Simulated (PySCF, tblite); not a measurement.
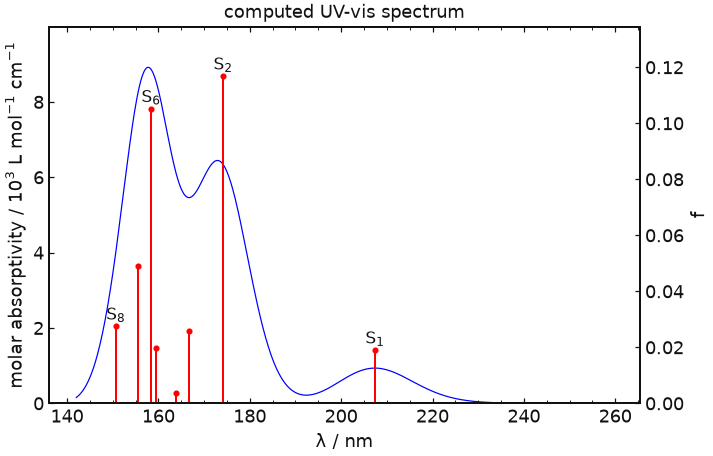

Vertical TDDFT excitations, ωB97X-D/def2-SVPD in PySCF, at a GFN2-xTB geometry (a minimum by its frequencies), gas phase. Only the first 8 singlet excitations are included; each is broadened by a Gaussian of 1/e half-width 0.33 eV. Sticks give oscillator strengths (right axis).

**Which molecule gives this spectrum?**
A. C₃H₁₂BNSi, SMILES CC[SiH2]B(C)N
B. C₃H₁₀B₂F₂Si, SMILES CC[SiH2]B(C)B(F)F

Option A. Its lowest singlet lies at 5.98 eV (f = 0.019) and the brightest of those computed is S2 at 7.12 eV (174 nm), f = 0.117, mainly HOMO−1 → LUMO (82 %).

Caveats: the tight-binding geometry is rougher than a DFT one and adds to the error; one conformer of a flexible molecule; core orbitals are frozen in the response.

Timing: 4 timed runs behind this (inputs of 18 atoms) took 0.63 to 71 s of wall time each, on one thread of Intel Xeon Platinum 8488C. The hosts were shared with other jobs.
